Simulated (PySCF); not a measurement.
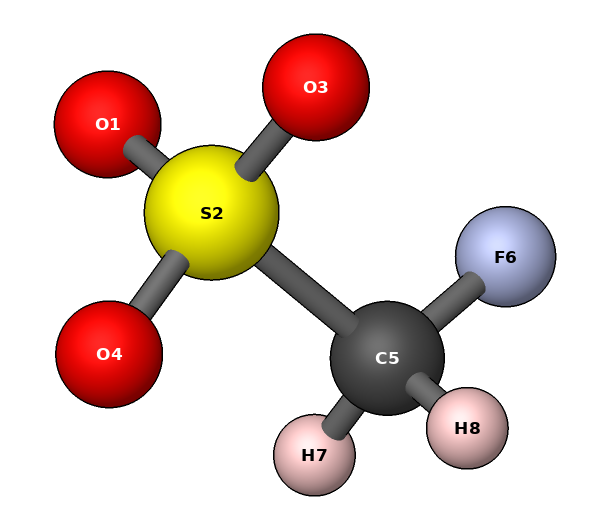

Charge −1, singlet. Computed geometry: GFN2-xTB optimisation. No frequency run is at hand to confirm it as a minimum. Method: GIAO PBE0/pcSseg-1 NMR shielding, non-relativistic, gas phase (PySCF 2.14.0). Principal shieldings σ11 ≤ σ22 ≤ σ33, span Ω = σ33 − σ11, skew κ = 3(σiso − σ22)/Ω.

Give the shielding tensors of the C atoms.

```json
{"atom": "C5", "σ11": "63.2", "σ22": "74.5", "σ33": "122.8", "σiso": "86.9", "Ω": "59.6", "κ": "0.62"}
```

Shieldings and span in ppm.

Time and hardware: the PBE0/pcSseg-1 NMR shielding run behind this (8 atoms in its input) took 15 s on one thread (processor not recorded).
